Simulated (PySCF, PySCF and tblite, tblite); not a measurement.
**C4H11N: conformers and averaged spectra**

Which conformers does C4H11N (`CCCNC`) populate, and what do their averaged NMR parameters look like?

Computed with tblite 0.8.0 (tight binding) and PySCF 2.14.0 (DFT, with response routines of our own); each step states its level. Atoms count from 0 throughout.

## 1. The starting structure

16 atoms, charge 0, multiplicity 1; geometry from: MMFF94s geometry.

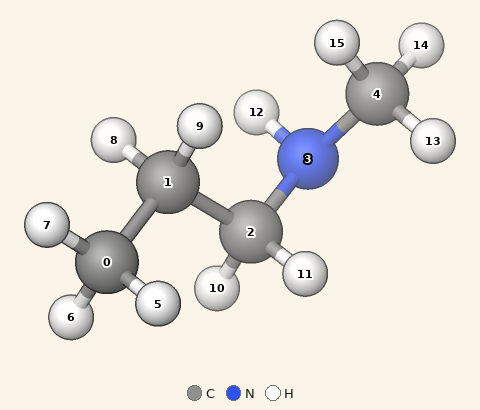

The starting geometry (carbon grey, nitrogen blue, hydrogen white), atoms numbered.

## 2. GFN2-xTB relaxation, conformer 1

The job: settings as JSON, then the geometry in Å.

```
{"job": {"xc": "GFN2-xTB", "basis": "xTB", "kind": "relax"}, "charge": 0, "multiplicity": 1}
C      2.264500    -0.022500     0.225200
C      0.770700    -0.090900     0.560200
C     -0.052000    -0.465600    -0.655200
N     -1.484900    -0.621500    -0.369500
C     -2.168700     0.634900    -0.130300
H      2.437100     0.739600    -0.542200
H      2.622800    -0.978300    -0.150800
H      2.844500     0.248200     1.119000
H      0.635600    -0.845500     1.360700
H      0.457600     0.871400     0.980200
H      0.298800    -1.417700    -1.061100
H      0.075200     0.273500    -1.455500
H     -1.603300    -1.226200     0.466300
H     -2.057200     1.303000    -1.001900
H     -3.240500     0.457900     0.001400
H     -1.807900     1.148800     0.771300
```

Run with:

```sh
OMP_NUM_THREADS=1 python ens_run.py task.json out
```

This one command runs the whole study; its stages follow in the order run.

Standard output:

```text
step      E/eV     max force
  0    -464.84009    0.981
  1    -464.86885    0.304
  2    -464.87786    0.243
  3    -464.88382    0.194
  4    -464.88724    0.135
  5    -464.88922    0.142
  6    -464.89047    0.124
  7    -464.89151    0.095
  8    -464.89225    0.066
  9    -464.89272    0.054
 10    -464.89306    0.056
 11    -464.89338    0.050
 12    -464.89369    0.050
 13    -464.89397    0.038
 14    -464.89397    0.038
 15    -464.89409    0.032
 16    -464.89432    0.027
 17    -464.89437    0.026
 18    -464.89456    0.023
 19    -464.89465    0.027
 20    -464.89475    0.030
 21    -464.89483    0.027
 22    -464.89492    0.022
 23    -464.89500    0.020
 24    -464.89507    0.022
 25    -464.89513    0.021
 26    -464.89520    0.018
 27    -464.89527    0.017
 28    -464.89531    0.014
 29    -464.89533    0.012
 30    -464.89535    0.011
 31    -464.89536    0.010
 32    -464.89538    0.010
 33    -464.89539    0.011
 34    -464.89541    0.013
 35    -464.89542    0.013
 36    -464.89545    0.013
 37    -464.89549    0.020
 38    -464.89553    0.019
 39    -464.89556    0.015
 40    -464.89559    0.016
 41    -464.89563    0.016
 42    -464.89566    0.018
 43    -464.89570    0.019
 44    -464.89573    0.012
 45    -464.89575    0.012
 46    -464.89577    0.013
 47    -464.89579    0.012
 48    -464.89582    0.014
 49    -464.89585    0.017
 50    -464.89590    0.018
 51    -464.89595    0.016
 52    -464.89598    0.010
 53    -464.89600    0.009
 54    -464.89601    0.009
 55    -464.89602    0.010
 56    -464.89604    0.012
 57    -464.89605    0.010
 58    -464.89606    0.007
 59    -464.89607    0.008
 60    -464.89608    0.007
 61    -464.89609    0.007
 62    -464.89610    0.006
 63    -464.89611    0.007
 64    -464.89612    0.006
 65    -464.89613    0.007
 66    -464.89614    0.007
 67    -464.89614    0.007
 68    -464.89615    0.007
 69    -464.89616    0.007
 70    -464.89617    0.009
 71    -464.89618    0.010
 72    -464.89619    0.010
 73    -464.89621    0.008
 74    -464.89622    0.008
 75    -464.89624    0.008
 76    -464.89625    0.008
 77    -464.89626    0.008
 78    -464.89627    0.007
 79    -464.89627    0.005
 80    -464.89628    0.004
 81    -464.89628    0.004
```

Gain 0.056 eV; displacement 0.06 Å root mean square.

**GFN2-xTB relaxation, conformer 2**

The job: settings as JSON, then the geometry in Å.

```
{"job": {"xc": "GFN2-xTB", "basis": "xTB", "kind": "relax"}, "charge": 0, "multiplicity": 1}
C      2.394800    -0.146100    -0.162000
C      1.146900    -0.259100     0.709700
C     -0.117500     0.011200    -0.068700
N     -1.290000    -0.112900     0.797400
C     -2.525700     0.152600     0.092100
H      2.466800     0.863500    -0.583500
H      2.349800    -0.855700    -0.992500
H      3.295700    -0.341100     0.427100
H      1.121200    -1.275500     1.149900
H      1.235700     0.440400     1.559300
H     -0.204300    -0.697900    -0.905200
H     -0.087500     1.023600    -0.491000
H     -1.208800     0.530300     1.597500
H     -2.659700    -0.548300    -0.746500
H     -3.379100     0.045400     0.764200
H     -2.545800     1.178500    -0.292700
```

Standard output:

```text
step      E/eV     max force
  0    -464.83007    1.001
  1    -464.85802    0.344
  2    -464.87058    0.242
  3    -464.87665    0.220
  4    -464.87909    0.115
  5    -464.88041    0.118
  6    -464.88154    0.103
  7    -464.88263    0.099
  8    -464.88336    0.061
  9    -464.88371    0.043
 10    -464.88390    0.044
 11    -464.88405    0.034
 12    -464.88405    0.034
 13    -464.88411    0.027
 14    -464.88417    0.020
 15    -464.88421    0.020
 16    -464.88428    0.019
 17    -464.88432    0.016
 18    -464.88436    0.019
 19    -464.88440    0.021
 20    -464.88445    0.020
 21    -464.88451    0.021
 22    -464.88457    0.022
 23    -464.88464    0.020
 24    -464.88469    0.023
 25    -464.88473    0.015
 26    -464.88476    0.014
 27    -464.88479    0.013
 28    -464.88482    0.019
 29    -464.88486    0.020
 30    -464.88490    0.013
 31    -464.88493    0.012
 32    -464.88495    0.010
 33    -464.88497    0.011
 34    -464.88499    0.009
 35    -464.88500    0.007
 36    -464.88501    0.007
 37    -464.88502    0.006
 38    -464.88503    0.008
 39    -464.88503    0.008
 40    -464.88504    0.007
 41    -464.88504    0.005
 42    -464.88505    0.005
 43    -464.88505    0.006
 44    -464.88506    0.007
 45    -464.88506    0.006
 46    -464.88507    0.006
 47    -464.88508    0.009
 48    -464.88509    0.011
 49    -464.88510    0.009
 50    -464.88511    0.008
 51    -464.88512    0.008
 52    -464.88514    0.012
 53    -464.88516    0.016
 54    -464.88518    0.014
 55    -464.88519    0.009
 56    -464.88520    0.006
 57    -464.88521    0.008
 58    -464.88521    0.008
 59    -464.88522    0.005
 60    -464.88522    0.005
 61    -464.88523    0.005
 62    -464.88523    0.004
 63    -464.88523    0.004
```

Relaxing gained 0.055 eV and moved the atoms by 0.04 Å on average (rms).

## 3. GFN2-xTB relaxation, conformer 3

The job: settings as JSON, then the geometry in Å.

```
{"job": {"xc": "GFN2-xTB", "basis": "xTB", "kind": "relax"}, "charge": 0, "multiplicity": 1}
C      1.979000    -0.060800     0.836100
C      1.323300    -0.310000    -0.529000
C     -0.060000     0.293300    -0.649000
N     -1.007000    -0.302000     0.284600
C     -2.341900     0.252300     0.151400
H      2.982600    -0.462800     0.850900
H      1.408700    -0.533200     1.640900
H      2.035500     1.019800     1.049900
H      1.976600     0.108800    -1.297000
H      1.281400    -1.396200    -0.698200
H     -0.423200     0.138600    -1.681300
H     -0.011000     1.375200    -0.479900
H     -1.049800    -1.314900     0.146200
H     -2.740500     0.070200    -0.859700
H     -3.018900    -0.201900     0.871500
H     -2.342400     1.332600     0.351000
```

Standard output:

```text
step      E/eV     max force
  0    -464.83615    0.778
  1    -464.85732    0.286
  2    -464.86695    0.194
  3    -464.87268    0.202
  4    -464.87527    0.120
  5    -464.87707    0.131
  6    -464.87847    0.122
  7    -464.87978    0.095
  8    -464.88069    0.073
  9    -464.88123    0.052
 10    -464.88163    0.048
 11    -464.88210    0.065
 12    -464.88262    0.056
 13    -464.88311    0.052
 14    -464.88355    0.052
 15    -464.88403    0.057
 16    -464.88457    0.055
 17    -464.88508    0.057
 18    -464.88549    0.057
 19    -464.88583    0.048
 20    -464.88618    0.056
 21    -464.88652    0.050
 22    -464.88677    0.043
 23    -464.88693    0.026
 24    -464.88693    0.026
 25    -464.88700    0.025
 26    -464.88716    0.023
 27    -464.88720    0.024
 28    -464.88736    0.026
 29    -464.88748    0.031
 30    -464.88765    0.034
 31    -464.88780    0.032
 32    -464.88797    0.029
 33    -464.88813    0.028
 34    -464.88826    0.027
 35    -464.88835    0.021
 36    -464.88841    0.017
 37    -464.88847    0.020
 38    -464.88853    0.023
 39    -464.88860    0.022
 40    -464.88866    0.018
 41    -464.88872    0.022
 42    -464.88879    0.025
 43    -464.88890    0.029
 44    -464.88903    0.026
 45    -464.88915    0.028
 46    -464.88926    0.030
 47    -464.88936    0.026
 48    -464.88945    0.024
 49    -464.88950    0.017
 50    -464.88953    0.013
 51    -464.88955    0.008
 52    -464.88955    0.008
 53    -464.88956    0.007
 54    -464.88957    0.008
 55    -464.88958    0.007
 56    -464.88959    0.005
 57    -464.88959    0.005
 58    -464.88960    0.007
 59    -464.88960    0.007
 60    -464.88961    0.006
 61    -464.88962    0.008
 62    -464.88962    0.009
 63    -464.88963    0.008
 64    -464.88964    0.009
 65    -464.88965    0.009
 66    -464.88966    0.007
 67    -464.88966    0.007
 68    -464.88967    0.005
 69    -464.88967    0.005
 70    -464.88967    0.004
```

The energy fell by 0.054 eV, and the atoms moved 0.08 Å (root mean square).

GFN2-xTB relaxation, conformer 4:

The job: settings as JSON, then the geometry in Å.

```
{"job": {"xc": "GFN2-xTB", "basis": "xTB", "kind": "relax"}, "charge": 0, "multiplicity": 1}
C      1.645700     0.949800    -0.148800
C      1.005500    -0.382700    -0.514700
C      0.080800    -0.938500     0.579700
N     -1.072700    -0.080000     0.904500
C     -2.041900     0.012100    -0.160500
H      0.880700     1.745500    -0.099100
H      2.370100     1.242200    -0.913400
H      2.160100     0.905300     0.819800
H      0.491200    -0.304400    -1.462100
H      1.811600    -1.117000    -0.655000
H      0.647900    -1.088700     1.493500
H     -0.285500    -1.933300     0.281700
H     -0.758900     0.845000     1.186700
H     -1.629300     0.540100    -1.038400
H     -2.398100    -0.965200    -0.478100
H     -2.914600     0.578700     0.192800
```

Standard output:

```text
step      E/eV     max force
  0    -464.82110    1.006
  1    -464.85442    0.418
  2    -464.86328    0.283
  3    -464.87414    0.119
  4    -464.87600    0.106
  5    -464.87762    0.107
  6    -464.87856    0.088
  7    -464.87939    0.062
  8    -464.87978    0.044
  9    -464.88001    0.043
 10    -464.88020    0.035
 11    -464.88020    0.035
 12    -464.88028    0.028
 13    -464.88038    0.019
 14    -464.88043    0.022
 15    -464.88050    0.017
 16    -464.88054    0.019
 17    -464.88059    0.021
 18    -464.88063    0.021
 19    -464.88067    0.018
 20    -464.88070    0.013
 21    -464.88072    0.013
 22    -464.88074    0.010
 23    -464.88075    0.009
 24    -464.88076    0.006
 25    -464.88077    0.005
 26    -464.88077    0.007
 27    -464.88078    0.009
 28    -464.88079    0.006
 29    -464.88079    0.007
 30    -464.88080    0.005
 31    -464.88080    0.006
 32    -464.88081    0.006
 33    -464.88081    0.005
 34    -464.88082    0.005
 35    -464.88082    0.007
 36    -464.88083    0.009
 37    -464.88084    0.009
 38    -464.88085    0.010
 39    -464.88086    0.011
 40    -464.88088    0.012
 41    -464.88090    0.012
 42    -464.88091    0.008
 43    -464.88091    0.006
 44    -464.88092    0.007
 45    -464.88093    0.010
 46    -464.88094    0.008
 47    -464.88094    0.008
 48    -464.88095    0.007
 49    -464.88096    0.006
 50    -464.88096    0.006
 51    -464.88096    0.005
 52    -464.88097    0.004
 53    -464.88097    0.004
 54    -464.88097    0.004
 55    -464.88097    0.002
```

Relaxing gained 0.060 eV and moved the atoms by 0.03 Å on average (rms).

## 4. GFN2-xTB relaxation, conformer 5

The job: settings as JSON, then the geometry in Å.

```
{"job": {"xc": "GFN2-xTB", "basis": "xTB", "kind": "relax"}, "charge": 0, "multiplicity": 1}
C      2.071700    -0.486000     0.232900
C      1.236000     0.801000     0.163600
C     -0.220700     0.564100    -0.184100
N     -0.934000    -0.171500     0.847200
C     -2.341100    -0.352400     0.524600
H      1.984300    -1.042200    -0.707400
H      1.737900    -1.130700     1.046900
H      3.124100    -0.238500     0.406900
H      1.320000     1.318900     1.134300
H      1.678900     1.456700    -0.577200
H     -0.295200     0.035700    -1.147200
H     -0.707500     1.544800    -0.316700
H     -0.510400    -1.095500     0.980000
H     -2.837400    -0.906900     1.313000
H     -2.848600     0.624400     0.423200
H     -2.465700    -0.912900    -0.401300
```

Standard output:

```text
step      E/eV     max force
  0    -464.82105    0.880
  1    -464.84217    0.291
  2    -464.85095    0.216
  3    -464.85662    0.203
  4    -464.85868    0.108
  5    -464.86008    0.117
  6    -464.86110    0.105
  7    -464.86212    0.092
  8    -464.86280    0.062
  9    -464.86317    0.044
 10    -464.86340    0.050
 11    -464.86366    0.046
 12    -464.86392    0.035
 13    -464.86392    0.035
 14    -464.86404    0.028
 15    -464.86418    0.025
 16    -464.86424    0.026
 17    -464.86442    0.027
 18    -464.86455    0.028
 19    -464.86472    0.034
 20    -464.86489    0.033
 21    -464.86509    0.029
 22    -464.86526    0.031
 23    -464.86539    0.024
 24    -464.86548    0.023
 25    -464.86558    0.025
 26    -464.86567    0.023
 27    -464.86573    0.016
 28    -464.86577    0.014
 29    -464.86579    0.013
 30    -464.86582    0.012
 31    -464.86584    0.012
 32    -464.86586    0.017
 33    -464.86589    0.018
 34    -464.86592    0.016
 35    -464.86594    0.016
 36    -464.86596    0.012
 37    -464.86598    0.014
 38    -464.86601    0.017
 39    -464.86606    0.022
 40    -464.86612    0.025
 41    -464.86618    0.018
 42    -464.86623    0.020
 43    -464.86628    0.020
 44    -464.86635    0.028
 45    -464.86641    0.027
 46    -464.86647    0.024
 47    -464.86651    0.019
 48    -464.86656    0.019
 49    -464.86660    0.019
 50    -464.86663    0.015
 51    -464.86666    0.016
 52    -464.86669    0.017
 53    -464.86671    0.019
 54    -464.86673    0.015
 55    -464.86675    0.010
 56    -464.86676    0.009
 57    -464.86677    0.009
 58    -464.86678    0.009
 59    -464.86679    0.008
 60    -464.86680    0.012
 61    -464.86682    0.014
 62    -464.86685    0.015
 63    -464.86689    0.017
 64    -464.86694    0.017
 65    -464.86698    0.013
 66    -464.86700    0.011
 67    -464.86702    0.009
 68    -464.86703    0.009
 69    -464.86704    0.006
 70    -464.86705    0.005
```

Relaxing gained 0.046 eV and moved the atoms by 0.07 Å on average (rms).

GFN2-xTB relaxation, conformer 6:

The job: settings as JSON, then the geometry in Å.

```
{"job": {"xc": "GFN2-xTB", "basis": "xTB", "kind": "relax"}, "charge": 0, "multiplicity": 1}
C     -2.181700    -0.200600     0.623500
C     -0.935600    -0.380700    -0.218400
C      0.080700     0.741000     0.042700
N      1.251600     0.670000    -0.832500
C      2.138100    -0.436900    -0.451900
H     -2.694200     0.743700     0.373000
H     -1.954900    -0.188000     1.689900
H     -2.888000    -1.009700     0.440200
H     -0.485300    -1.359400     0.043900
H     -1.209700    -0.417500    -1.265400
H      0.364900     0.773600     1.093300
H     -0.427400     1.696900    -0.170500
H      1.767400     1.538000    -0.734800
H      3.041100    -0.395900    -1.087400
H      2.454700    -0.357600     0.587800
H      1.670700    -1.408300    -0.619500
```

Standard output:

```text
step      E/eV     max force
  0    -464.78833    0.939
  1    -464.82286    0.347
  2    -464.82772    0.219
  3    -464.83716    0.170
  4    -464.83957    0.153
  5    -464.84177    0.126
  6    -464.84284    0.105
  7    -464.84400    0.084
  8    -464.84467    0.061
  9    -464.84509    0.053
 10    -464.84539    0.052
 11    -464.84571    0.062
 12    -464.84601    0.048
 13    -464.84620    0.032
 14    -464.84620    0.032
 15    -464.84627    0.021
 16    -464.84638    0.019
 17    -464.84641    0.021
 18    -464.84655    0.023
 19    -464.84664    0.023
 20    -464.84675    0.024
 21    -464.84685    0.031
 22    -464.84697    0.035
 23    -464.84708    0.033
 24    -464.84718    0.030
 25    -464.84728    0.034
 26    -464.84736    0.026
 27    -464.84744    0.022
 28    -464.84751    0.024
 29    -464.84756    0.024
 30    -464.84761    0.018
 31    -464.84764    0.013
 32    -464.84766    0.011
 33    -464.84768    0.013
 34    -464.84770    0.016
 35    -464.84773    0.012
 36    -464.84776    0.016
 37    -464.84779    0.017
 38    -464.84783    0.021
 39    -464.84788    0.024
 40    -464.84794    0.017
 41    -464.84800    0.020
 42    -464.84804    0.018
 43    -464.84808    0.018
 44    -464.84812    0.015
 45    -464.84815    0.013
 46    -464.84817    0.011
 47    -464.84819    0.011
 48    -464.84820    0.010
 49    -464.84821    0.009
 50    -464.84822    0.009
 51    -464.84823    0.009
 52    -464.84824    0.011
 53    -464.84826    0.010
 54    -464.84827    0.009
 55    -464.84828    0.009
 56    -464.84829    0.009
 57    -464.84831    0.010
 58    -464.84833    0.012
 59    -464.84836    0.014
 60    -464.84839    0.014
 61    -464.84842    0.013
 62    -464.84846    0.015
 63    -464.84849    0.015
 64    -464.84852    0.012
 65    -464.84854    0.009
 66    -464.84855    0.006
 67    -464.84856    0.007
 68    -464.84856    0.004
 69    -464.84857    0.004
 70    -464.84857    0.004
```

Gain 0.060 eV; displacement 0.06 Å root mean square.

## 5. DFT optimisation, conformer 1: PBE0-D3(BJ)/def2-SVP

The job: settings as JSON, then the geometry in Å.

```
{"job": {"kind": "geom", "xc": "PBE0", "basis": "def2-SVP", "d3": "d3bj", "grid": 1, "maxiter": 40}, "charge": 0, "multiplicity": 1}
C      2.273328    -0.024205     0.220810
C      0.791841    -0.062530     0.570653
C     -0.060679    -0.468169    -0.640963
N     -1.482955    -0.603684    -0.397761
C     -2.175390     0.633493    -0.101935
H      2.457811     0.696801    -0.572680
H      2.609893    -1.000979    -0.120198
H      2.864935     0.260171     1.088197
H      0.624493    -0.779450     1.379679
H      0.480247     0.922010     0.925665
H      0.292852    -1.434218    -1.015339
H      0.067271     0.268446    -1.439628
H     -1.639303    -1.272458     0.350894
H     -2.002646     1.330760    -0.921923
H     -3.243348     0.426066    -0.043438
H     -1.865949     1.116890     0.835809
```

Standard output:

```text
step   0  E = -213.38158733  max force = 0.015485
step   1  E = -213.38321273  max force = 0.003316
step   2  E = -213.38325032  max force = 0.000447
step   3  E = -213.38325385  max force = 0.000222
optimisation converged
```

It took 21 s on 1 thread of Arm Neoverse V1, shared host; peak memory 0.49 GiB.

Relaxing gained 0.045 eV and moved the atoms by 0.03 Å on average (rms).

## 6. DFT optimisation, conformer 2: PBE0-D3(BJ)/def2-SVP

The job: settings as JSON, then the geometry in Å.

```
{"job": {"kind": "geom", "xc": "PBE0", "basis": "def2-SVP", "d3": "d3bj", "grid": 1, "maxiter": 40}, "charge": 0, "multiplicity": 1}
C      2.393844    -0.158076    -0.162633
C      1.156734    -0.241969     0.721898
C     -0.119237     0.050873    -0.061169
N     -1.288440    -0.137322     0.777125
C     -2.528520     0.154150     0.090649
H      2.484658     0.834184    -0.599946
H      2.334531    -0.883230    -0.971035
H      3.291177    -0.361489     0.416652
H      1.075209    -1.239306     1.156447
H      1.246135     0.472667     1.543996
H     -0.203167    -0.648794    -0.899271
H     -0.066661     1.071686    -0.484871
H     -1.207879     0.452793     1.601065
H     -2.645088    -0.552498    -0.731750
H     -3.357943     0.021650     0.782870
H     -2.572953     1.173626    -0.324863
```

Standard output:

```text
step   0  E = -213.38305965  max force = 0.018590
step   1  E = -213.38456255  max force = 0.003536
step   2  E = -213.38459854  max force = 0.000612
step   3  E = -213.38460316  max force = 0.000124
optimisation converged
```

Run time: 20 s. Hardware: 1 thread of Arm Neoverse V1, shared host; peak memory 0.49 GiB.

The energy fell by 0.042 eV, and the atoms moved 0.03 Å (root mean square).

## 7. DFT optimisation, conformer 3: PBE0-D3(BJ)/def2-SVP

The job: settings as JSON, then the geometry in Å.

```
{"job": {"kind": "geom", "xc": "PBE0", "basis": "def2-SVP", "d3": "d3bj", "grid": 1, "maxiter": 40}, "charge": 0, "multiplicity": 1}
C      1.929214    -0.046678     0.836499
C      1.337560    -0.315128    -0.541052
C     -0.054963     0.293245    -0.682902
N     -0.972298    -0.295523     0.274396
C     -2.315366     0.230326     0.170811
H      2.890465    -0.543652     0.944372
H      1.252740    -0.411610     1.604004
H      2.072262     1.020873     0.985246
H      1.986204     0.102669    -1.313842
H      1.273715    -1.393640    -0.706727
H     -0.405792     0.171480    -1.725466
H     -0.009184     1.366904    -0.473725
H     -0.989257    -1.303662     0.143355
H     -2.760910     0.107979    -0.829689
H     -2.950143    -0.270208     0.899988
H     -2.291847     1.295566     0.403320
```

Standard output:

```text
step   0  E = -213.38366416  max force = 0.013731
step   1  E = -213.38516020  max force = 0.002558
step   2  E = -213.38518509  max force = 0.000356
step   3  E = -213.38518633  max force = 0.000190
optimisation converged
```

Wall time 21 s (1 thread of Arm Neoverse V1, shared host); peak memory 0.5 GiB.

Relaxing gained 0.041 eV and moved the atoms by 0.03 Å on average (rms).

(Part 1 of 3 ends here.)
